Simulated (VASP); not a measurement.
## How smearing and precision settings change a VASP run on LaS

Aim: find what the smearing and precision settings change for LaS, and what they cost. The series runs use LDA. The smearing tried: ISMEAR = -1, SIGMA = 0.01; ISMEAR = -1, SIGMA = 0.05; ISMEAR = -1, SIGMA = 0.1; ISMEAR = -1, SIGMA = 0.2; ISMEAR = -1, SIGMA = 0.5; ISMEAR = 1, SIGMA = 0.01; ISMEAR = 1, SIGMA = 0.05; ISMEAR = 1, SIGMA = 0.1; ISMEAR = 1, SIGMA = 0.2; ISMEAR = 1, SIGMA = 0.5; ISMEAR = -5. The precision settings tried: PREC = Low; PREC = Medium; PREC = Normal; PREC = Single; PREC = Accurate; LREAL = Auto; ADDGRID = .TRUE.; LASPH = .FALSE.. The start is a cell from a database of measured crystal structures.

Method: LDA; plane waves and PAW (La, S), in VASP 6.6.1.

## Step 1: The structure

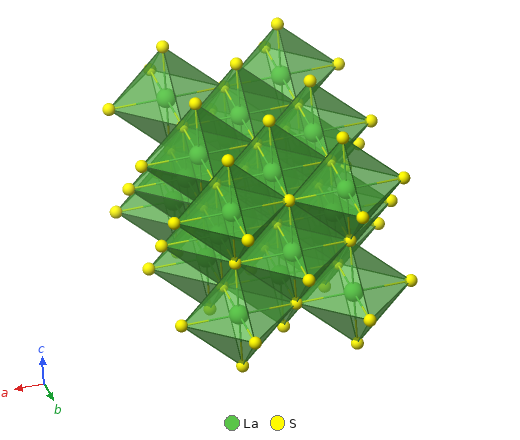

The starting structure, seen from a free direction (lanthanum green, sulfur yellow). 1×2×1 cells are drawn. This picture shows the conventional cell, with its axes. Some periodic images of atoms are drawn too.

Structure file:

```cif
data_structure
_symmetry_space_group_name_H-M 'Fm-3m'
_symmetry_Int_Tables_number 225
_cell_length_a 5.8540
_cell_length_b 5.8540
_cell_length_c 5.8540
_cell_angle_alpha 90.000
_cell_angle_beta 90.000
_cell_angle_gamma 90.000
_cell_volume 200.61
loop_
_atom_site_label
_atom_site_type_symbol
_atom_site_symmetry_multiplicity
_atom_site_Wyckoff_symbol
_atom_site_fract_x
_atom_site_fract_y
_atom_site_fract_z
_atom_site_occupancy
La1 La 4 a 0.00000 0.00000 0.00000 1
S1 S 4 b 0.50000 0.00000 0.00000 1
```

## Step 2: Smearing: ISMEAR = -1, SIGMA = 0.01

Smearing steadies the sum over the Fermi surface at the price of an entropy term. LDA, the lowest rung, knows the local density alone.

INCAR reads:

```
SYSTEM = LaS
PREC = Accurate
ENCUT = 400
EDIFF = 1E-06
NELM = 100
ISMEAR = -1
SIGMA = 0.01
LREAL = .FALSE.
ALGO = Normal
GGA = CA
NBANDS = 14
LASPH = .TRUE.
LORBIT = 11
LWAVE = .FALSE.
LCHARG = .FALSE.
KPAR = 2
ISIF = 2
```

POSCAR reads:

```
LaS
1.0
    0.0000000000      2.9270000000      2.9270000000
    2.9270000000      0.0000000000      2.9270000000
    2.9270000000      2.9270000000      0.0000000000
La S
1 1
Direct
    0.0000000000      0.0000000000      0.0000000000
    0.5000000000      0.5000000000      0.5000000000
```

KPOINTS reads:

```
Automatic mesh
0
Gamma
6 6 6
0 0 0
```

Potentials, in the order of the species: La and S (PBE family, release 64).

Run with:

```sh
$ mpirun -np 2 vasp_std
```

The log of the run:

```text
[banner, memory and clock lines left out]
running    2 mpi-ranks, on    1 nodes
 distrk:  each k-point on    1 cores,    2 groups
 distr:  one band on    1 cores,    1 groups

 POSCAR found type information on POSCAR LaS
 POSCAR found :  2 types and       2 ions
|                                                                             |
|               ----> ADVICE to this user running VASP <----                  |
|                                                                             |
|     You enforced a specific xc type in the INCAR file but a different       |
|     [... a line on the potential file left out ...]
|     I HOPE YOU KNOW WHAT YOU ARE DOING!                                     |
|                                                                             |

 LDA part: xc-table for (Slater(with rela. corr.)+CA(PZ))
 , standard interpolation
 POSCAR, INCAR and KPOINTS ok, starting setup
 FFT: planning ... GRIDC
 FFT: planning ... GRID_SOFT
 FFT: planning ... GRID
 WAVECAR not read
 entering main loop
       N       E                     dE             d eps       ncg     rms          rms(c)
DAV:   1     0.129625288569E+03    0.12963E+03   -0.51582E+03   448   0.127E+03
DAV:   2     0.147254615468E+00   -0.12948E+03   -0.12331E+03   576   0.223E+02
DAV:   3    -0.141353629220E+02   -0.14283E+02   -0.13647E+02   656   0.103E+02
DAV:   4    -0.150052342057E+02   -0.86987E+00   -0.84649E+00   818   0.181E+01
DAV:   5    -0.150422441395E+02   -0.37010E-01   -0.36995E-01   662   0.342E+00    0.394E+00
DAV:   6    -0.148713459475E+02    0.17090E+00   -0.51141E-01   712   0.327E+00    0.272E+00
DAV:   7    -0.148524808545E+02    0.18865E-01   -0.91817E-02   812   0.200E+00    0.128E+00
DAV:   8    -0.148493084420E+02    0.31724E-02   -0.16149E-02   760   0.109E+00    0.206E-01
DAV:   9    -0.148487160798E+02    0.59236E-03   -0.44018E-03   770   0.547E-01    0.866E-02
DAV:  10    -0.148486962766E+02    0.19803E-04   -0.38771E-04   752   0.141E-01    0.239E-02
DAV:  11    -0.148486965771E+02   -0.30048E-06   -0.66093E-05   790   0.748E-02    0.177E-02
DAV:  12    -0.148486954873E+02    0.10898E-05   -0.67950E-06   738   0.256E-02    0.502E-03
DAV:  13    -0.148486954597E+02    0.27608E-07   -0.64746E-07   464   0.625E-03
   1 F= -.14848695E+02 E0= -.14848094E+02  d E =-.120303E-02
```

It took 3.4 s on 2 MPI ranks of Intel Xeon 6975P-C (Granite Rapids), shared host; peak memory 0.27 GiB; 5.9 s of CPU time.

The logs omit lines about the potential files and the build; timing stands in the text.

From OUTCAR (step 2):

```text
ion  position               nearest neighbor table
   1  0.000  0.000  0.000-   2 2.93   2 2.93   2 2.93   2 2.93   2 2.93   2 2.93
   2  0.500  0.500  0.500-   1 2.93   1 2.93   1 2.93   1 2.93   1 2.93   1 2.93

  LATTYP: Found a face centered cubic cell.
 ALAT       =     5.8540000000

 Subroutine GETGRP returns: Found 48 space group operations
 (whereof 48 operations were pure point group operations)

The static configuration has the point symmetry O_h .

 Found     16 irreducible k-points:

   k-points           NKPTS =     16   k-points in BZ     NKDIM =     16   number of bands    NBANDS=     14

   dimension x,y,z NGX =    28 NGY =   28 NGZ =   28
   dimension x,y,z NGXF=    56 NGYF=   56 NGZF=   56

   ENCUT  =  400.0 eV  29.40 Ry    5.42 a.u.   6.75  6.75  6.75*2*pi/ulx,y,z

   NELECT =      17.0000    total number of electrons

 k-points in reciprocal lattice and weights: Automatic mesh
   0.00000000  0.00000000  0.00000000       0.005
   0.16666667  0.00000000  0.00000000       0.037
   0.33333333  0.00000000  0.00000000       0.037
   0.50000000  0.00000000  0.00000000       0.019
   0.16666667  0.16666667  0.00000000       0.028
   0.33333333  0.16666667  0.00000000       0.111
   0.50000000  0.16666667  0.00000000       0.111
  -0.33333333  0.16666667  0.00000000       0.111
  -0.16666667  0.16666667  0.00000000       0.056
[...]
-0.33333333  0.33333333  0.16666667       0.111
  -0.33333333  0.50000000  0.16666667       0.056

 average (electrostatic) potential at core
       1 -95.4627       2 -83.5637

 E-fermi :   8.7638

 k-point     1 :       0.0000    0.0000    0.0000
  band No.  band energies     occupation
    ...
      4      -7.8158      2.00000
      5      -5.1449      2.00000
      6       5.4375      2.00000
      7       5.4375      2.00000
      8       5.4375      2.00000
      9       8.8105      0.01857
     10       8.8105      0.01857
     11       8.8105      0.01857
     12       9.8055      0.00000
     13       9.8056      0.00000
    ...

 k-point     2 :       0.1667    0.0000    0.0000
  band No.  band energies     occupation
    ...
      5      -4.6717      2.00000
      6       4.6096      2.00000
      7       4.9364      2.00000
      8       4.9364      2.00000
      9       8.7584      1.26543
     10       9.1875      0.00000
     11       9.1875      0.00000
     12      10.2475      0.00000
     13      10.2475      0.00000
     14      10.3195      0.00000

 k-point     3 :       0.3333    0.0000    0.0000
  band No.  band energies     occupation
    ...
      4      -7.8605      2.00000
      5      -3.9238      2.00000
      6       3.4082      2.00000
      7       4.2200      2.00000
      8       4.2200      2.00000
      9       9.2000      0.00000
     10       9.9019      0.00000
     11       9.9019      0.00000
     12      10.4615      0.00000
     13      10.4615      0.00000
    ...

  Total       -1.1782094     -1.1782094     -1.1782094      0.0000000      0.0000000      0.0000000
  in kB      -37.6387248    -37.6387248    -37.6387248      0.0000000      0.0000000      0.0000000
  external PRESSURE =     -37.6387248 kB  Pullay stress =       0.0000000 kB

  energy-cutoff  :      400.00
  volume of cell :       50.15
      direct lattice vectors                 reciprocal lattice vectors
     0.000000000  2.927000000  2.927000000    -0.170823369  0.170823369  0.170823369
     2.927000000  0.000000000  2.927000000     0.170823369 -0.170823369  0.170823369
     2.927000000  2.927000000  0.000000000     0.170823369  0.170823369 -0.170823369

 POSITION                                       TOTAL-FORCE (eV/Angst)
 -----------------------------------------------------------------------------------
      0.00000      0.00000      0.00000        -0.000000     -0.000000     -0.000000
      2.92700      2.92700      2.92700         0.000000      0.000000      0.000000
 -----------------------------------------------------------------------------------
    total drift:                                0.000000      0.000000      0.000000

  FREE ENERGIE OF THE ION-ELECTRON SYSTEM (eV)
  ---------------------------------------------------
  free  energy   TOTEN  =       -14.8486954597 eV

  energy  without entropy=      -14.8474924316  energy(sigma->0) =      -14.84809395

 total charge
# of ion       s       p       d       f       tot
--------------------------------------------------
    1        2.031   5.619   0.744   0.183   8.577
    2        1.314   2.403   0.000   0.000   3.717
--------------------------------------------------
tot          3.344   8.023   0.744   0.183  12.294

[... 3 further parts left out ...]
```

This run has no spin polarisation. Its electron count is odd, so without a moment it is a metal by construction. The k-mesh is coarse for a metal. The PAW data sets were made with PBE, though LDA sets exist; this is a small mismatch.

Numbers from this step:

| Quantity | Value |
| --- | --- |
| SCF cycles | 13 |
| electrons | 17 |
| bands | 14 |
| irreducible k-points | 16 |
| symmetry operations | 48 |
| free energy (TOTEN) | -14.85 eV |
| energy at zero smearing | -14.85 eV |
| Fermi energy | 8.764 eV |
| pressure | -3.764 GPa |
| metallic | yes |

The series starts at -7.4240 eV an atom and -3.76 GPa, after 13 cycles in 3.4 s. The entropy term T·S comes to 0.60 meV an atom in size.

## Step 3: Smearing: ISMEAR = -1, SIGMA = 0.05

INCAR, as its differences from that of step 2:

```diff
@@ -6,3 +6,3 @@
 ISMEAR = -1
-SIGMA = 0.01
+SIGMA = 0.05
 LREAL = .FALSE.
```

POSCAR is that of step 2.

KPOINTS is that of step 2.

Run with:

```sh
$ mpirun -np 2 vasp_std
```

The log of the run:

```text
[banner, memory and clock lines left out]
running    2 mpi-ranks, on    1 nodes
[...]
[... a notice as in an earlier step ...]

 LDA part: xc-table for (Slater(with rela. corr.)+CA(PZ))
 , standard interpolation
 POSCAR, INCAR and KPOINTS ok, starting setup
[...]
entering main loop
       N       E                     dE             d eps       ncg     rms          rms(c)
DAV:   1     0.129614132649E+03    0.12961E+03   -0.51582E+03   448   0.127E+03
DAV:   2     0.121552735717E+00   -0.12949E+03   -0.12326E+03   576   0.223E+02
DAV:   3    -0.141435030645E+02   -0.14265E+02   -0.13743E+02   656   0.103E+02
DAV:   4    -0.150107363604E+02   -0.86723E+00   -0.82886E+00   818   0.181E+01
[...]
DAV:  11    -0.148543429363E+02   -0.97669E-07   -0.69550E-05   778   0.763E-02    0.175E-02
DAV:  12    -0.148543417452E+02    0.11911E-05   -0.76968E-06   738   0.267E-02    0.470E-03
DAV:  13    -0.148543417452E+02    0.25011E-11   -0.56620E-07   470   0.574E-03
   1 F= -.14854342E+02 E0= -.14850361E+02  d E =-.796211E-02
```

Run time: 3.4 s. Hardware: 2 MPI ranks; peak memory 0.27 GiB.

From OUTCAR (step 3):

```text
  Total       -1.1768114     -1.1768114     -1.1768114     -0.0000000     -0.0000000      0.0000000
  in kB      -37.5940652    -37.5940652    -37.5940652     -0.0000000     -0.0000000      0.0000000
  external PRESSURE =     -37.5940652 kB  Pullay stress =       0.0000000 kB

 POSITION                                       TOTAL-FORCE (eV/Angst)
 -----------------------------------------------------------------------------------
      0.00000      0.00000      0.00000        -0.000000      0.000000      0.000000
      2.92700      2.92700      2.92700         0.000000     -0.000000     -0.000000
 -----------------------------------------------------------------------------------
    total drift:                                0.000000      0.000000      0.000000

  FREE ENERGIE OF THE ION-ELECTRON SYSTEM (eV)
  ---------------------------------------------------
  free  energy   TOTEN  =       -14.8543417452 eV

  energy  without entropy=      -14.8463796336  energy(sigma->0) =      -14.85036069

[... 2 parts as in an earlier step ...]

[... 1 further part left out ...]
[key lines of the parts left out:]
E-fermi :   8.7444
```

Against the run before the energy at zero width moves by -1.13 meV an atom while the pressure stays within 0.01 GPa, after 13 cycles in 3.4 s. The entropy term T·S comes to 3.98 meV an atom in size.

## Step 4: Smearing: ISMEAR = -1, SIGMA = 0.1

INCAR, as its differences from that of step 3:

```diff
@@ -6,3 +6,3 @@
 ISMEAR = -1
-SIGMA = 0.05
+SIGMA = 0.1
 LREAL = .FALSE.
```

POSCAR is that of step 3.

KPOINTS is that of step 3.

Run with:

```sh
$ mpirun -np 2 vasp_std
```

The log of the run:

```text
[... set-up lines as in an earlier step ...]
 entering main loop
       N       E                     dE             d eps       ncg     rms          rms(c)
DAV:   1     0.129584059834E+03    0.12958E+03   -0.51582E+03   448   0.127E+03
DAV:   2     0.689633041081E-01   -0.12952E+03   -0.12324E+03   576   0.223E+02
DAV:   3    -0.141617915695E+02   -0.14231E+02   -0.13687E+02   656   0.103E+02
DAV:   4    -0.150208257612E+02   -0.85903E+00   -0.80735E+00   818   0.180E+01
[...]
DAV:  10    -0.148640561876E+02    0.23629E-04   -0.38492E-04   744   0.134E-01    0.228E-02
DAV:  11    -0.148640568498E+02   -0.66220E-06   -0.64225E-05   790   0.725E-02    0.186E-02
DAV:  12    -0.148640562232E+02    0.62660E-06   -0.45743E-06   702   0.196E-02
   1 F= -.14864056E+02 E0= -.14851873E+02  d E =-.243672E-01
```

Wall time 3.2 s (2 MPI ranks); peak memory 0.28 GiB.

OUTCAR, selected parts (step 4):

```text
  Total       -1.1685586     -1.1685586     -1.1685586     -0.0000000      0.0000000      0.0000000
  in kB      -37.3304222    -37.3304222    -37.3304222     -0.0000000      0.0000000      0.0000000
  external PRESSURE =     -37.3304222 kB  Pullay stress =       0.0000000 kB

  FREE ENERGIE OF THE ION-ELECTRON SYSTEM (eV)
  ---------------------------------------------------
  free  energy   TOTEN  =       -14.8640562232 eV

  energy  without entropy=      -14.8396890291  energy(sigma->0) =      -14.85187263

[... 3 parts as in an earlier step ...]

[... 1 further part left out ...]
[key lines of the parts left out:]
E-fermi :   8.6964
```

Against the run before the energy at zero width moves by -0.76 meV an atom and the pressure by +0.03 GPa, after 12 cycles in 3.2 s. The entropy term T·S comes to 12.18 meV an atom in size.

## Step 5: Smearing: ISMEAR = -1, SIGMA = 0.2

INCAR, as its differences from that of step 4:

```diff
@@ -6,3 +6,3 @@
 ISMEAR = -1
-SIGMA = 0.1
+SIGMA = 0.2
 LREAL = .FALSE.
```

POSCAR is that of step 4.

KPOINTS is that of step 4.

Run with:

```sh
$ mpirun -np 2 vasp_std
```

The log of the run:

```text
[... set-up lines as in an earlier step ...]
 entering main loop
       N       E                     dE             d eps       ncg     rms          rms(c)
DAV:   1     0.129451848882E+03    0.12945E+03   -0.51582E+03   448   0.127E+03
DAV:   2    -0.100878277175E+00   -0.12955E+03   -0.12326E+03   576   0.223E+02
DAV:   3    -0.142268014678E+02   -0.14126E+02   -0.13491E+02   656   0.103E+02
DAV:   4    -0.150639874566E+02   -0.83719E+00   -0.76624E+00   818   0.179E+01
[...]
DAV:  10    -0.149062287504E+02    0.23788E-04   -0.39780E-04   706   0.130E-01    0.271E-02
DAV:  11    -0.149062318437E+02   -0.30933E-05   -0.56803E-05   806   0.690E-02    0.179E-02
DAV:  12    -0.149062316472E+02    0.19644E-06   -0.52930E-06   698   0.160E-02
   1 F= -.14906232E+02 E0= -.14843672E+02  d E =-.125118E+00
```

Wall time 3.2 s (2 MPI ranks); peak memory 0.26 GiB.

OUTCAR, selected parts (step 5):

```text
  Total       -1.0839658     -1.0839658     -1.0839658      0.0000000      0.0000000      0.0000000
  in kB      -34.6280471    -34.6280471    -34.6280471      0.0000000      0.0000000      0.0000000
  external PRESSURE =     -34.6280471 kB  Pullay stress =       0.0000000 kB

  FREE ENERGIE OF THE ION-ELECTRON SYSTEM (eV)
  ---------------------------------------------------
  free  energy   TOTEN  =       -14.9062316472 eV

  energy  without entropy=      -14.7811133516  energy(sigma->0) =      -14.84367250

[... 3 parts as in an earlier step ...]

[... 1 further part left out ...]
[key lines of the parts left out:]
E-fermi :   8.6251
```

Against the run before the energy at zero width moves by +4.10 meV an atom and the pressure by +0.27 GPa, after 12 cycles in 3.2 s. The entropy term T·S comes to 62.56 meV an atom in size.

## Step 6: Smearing: ISMEAR = 1, SIGMA = 0.01

INCAR, as its differences from that of step 5:

```diff
@@ -5,4 +5,4 @@
 NELM = 100
-ISMEAR = -1
-SIGMA = 0.2
+ISMEAR = 1
+SIGMA = 0.01
 LREAL = .FALSE.
```

POSCAR is that of step 5.

KPOINTS is that of step 5.

Run with:

```sh
$ mpirun -np 2 vasp_std
```

The log of the run:

```text
[... set-up lines as in an earlier step ...]
 entering main loop
       N       E                     dE             d eps       ncg     rms          rms(c)
DAV:   1     0.129625899354E+03    0.12963E+03   -0.51582E+03   448   0.127E+03
DAV:   2     0.150299041929E+00   -0.12948E+03   -0.12332E+03   576   0.223E+02
DAV:   3    -0.141341855134E+02   -0.14284E+02   -0.13564E+02   656   0.103E+02
DAV:   4    -0.150046453825E+02   -0.87046E+00   -0.84650E+00   818   0.181E+01
[...]
DAV:  10    -0.148478531883E+02    0.57468E-04   -0.53886E-04   658   0.136E-01    0.185E-02
DAV:  11    -0.148478583647E+02   -0.51764E-05   -0.10877E-04   806   0.109E-01    0.255E-02
DAV:  12    -0.148478579281E+02    0.43659E-06   -0.42636E-06   680   0.179E-02
   1 F= -.14847858E+02 E0= -.14847841E+02  d E =-.513157E-04
```

Run time: 3.2 s. Hardware: 2 MPI ranks; peak memory 0.27 GiB.

Parts of OUTCAR (step 6):

```text
  Total       -1.1832786     -1.1832786     -1.1832786      0.0000000      0.0000000     -0.0000000
  in kB      -37.8006653    -37.8006653    -37.8006653      0.0000000      0.0000000     -0.0000000
  external PRESSURE =     -37.8006653 kB  Pullay stress =       0.0000000 kB

  FREE ENERGIE OF THE ION-ELECTRON SYSTEM (eV)
  ---------------------------------------------------
  free  energy   TOTEN  =       -14.8478579281 eV

  energy  without entropy=      -14.8478066125  energy(sigma->0) =      -14.84784082

[... 3 parts as in an earlier step ...]

[... 1 further part left out ...]
[key lines of the parts left out:]
E-fermi :   8.7649
```

Against the first of the series the energy at zero width moves by +0.13 meV an atom and the pressure by -0.02 GPa, after 12 cycles in 3.2 s. The entropy term T·S comes to 0.03 meV an atom in size.

## Step 7: Smearing: ISMEAR = 1, SIGMA = 0.05

INCAR, as its differences from that of step 6:

```diff
@@ -6,3 +6,3 @@
 ISMEAR = 1
-SIGMA = 0.01
+SIGMA = 0.05
 LREAL = .FALSE.
```

POSCAR is that of step 6.

KPOINTS is that of step 6.

Run with:

```sh
$ mpirun -np 2 vasp_std
```

The log of the run:

```text
[... set-up lines as in an earlier step ...]
 entering main loop
       N       E                     dE             d eps       ncg     rms          rms(c)
DAV:   1     0.129625753659E+03    0.12963E+03   -0.51582E+03   448   0.127E+03
DAV:   2     0.147938858661E+00   -0.12948E+03   -0.12331E+03   576   0.223E+02
DAV:   3    -0.141353366678E+02   -0.14283E+02   -0.13675E+02   656   0.103E+02
DAV:   4    -0.150051065849E+02   -0.86977E+00   -0.84746E+00   818   0.181E+01
[...]
DAV:  11    -0.148486453029E+02   -0.19619E-06   -0.67727E-05   770   0.763E-02    0.172E-02
DAV:  12    -0.148486440265E+02    0.12764E-05   -0.83010E-06   738   0.281E-02    0.453E-03
DAV:  13    -0.148486440393E+02   -0.12762E-07   -0.56136E-07   452   0.549E-03
   1 F= -.14848644E+02 E0= -.14848255E+02  d E =-.116716E-02
```

The job ended after 3.4 s (2 MPI ranks; peak memory 0.27 GiB).

Parts of OUTCAR (step 7):

```text
  Total       -1.1777015     -1.1777015     -1.1777015     -0.0000000      0.0000000     -0.0000000
  in kB      -37.6224998    -37.6224998    -37.6224998     -0.0000000      0.0000000     -0.0000000
  external PRESSURE =     -37.6224998 kB  Pullay stress =       0.0000000 kB

  FREE ENERGIE OF THE ION-ELECTRON SYSTEM (eV)
  ---------------------------------------------------
  free  energy   TOTEN  =       -14.8486440393 eV

  energy  without entropy=      -14.8474768769  energy(sigma->0) =      -14.84825499

[... 3 parts as in an earlier step ...]

[... 1 further part left out ...]
[key lines of the parts left out:]
E-fermi :   8.7634
```

Against the run before the energy at zero width moves by -0.21 meV an atom and the pressure by +0.02 GPa, after 13 cycles in 3.4 s. The entropy term T·S comes to 0.58 meV an atom in size.

[end of part 1 of 3]

[Lines on the potential files, build, host, timing and source positions are cut from VASP's logs without a mark.]

[Logs are printed without paths, hosts, clocks, repeated set-up lines and the standing remarks that a program may print on its own settings, such as how far it seeks lower states.]

[Hosts, paths, dates, database ids (printed as entryN), source tags and the programs' standing remarks are cut or masked in the printed files.]

[A measured line is paired with the nearest computed mode of its activity, which favours agreement.]

[In band tables of VASP the shares of atoms and orbitals are scaled to a sum of 1 inside the atoms' spheres.]
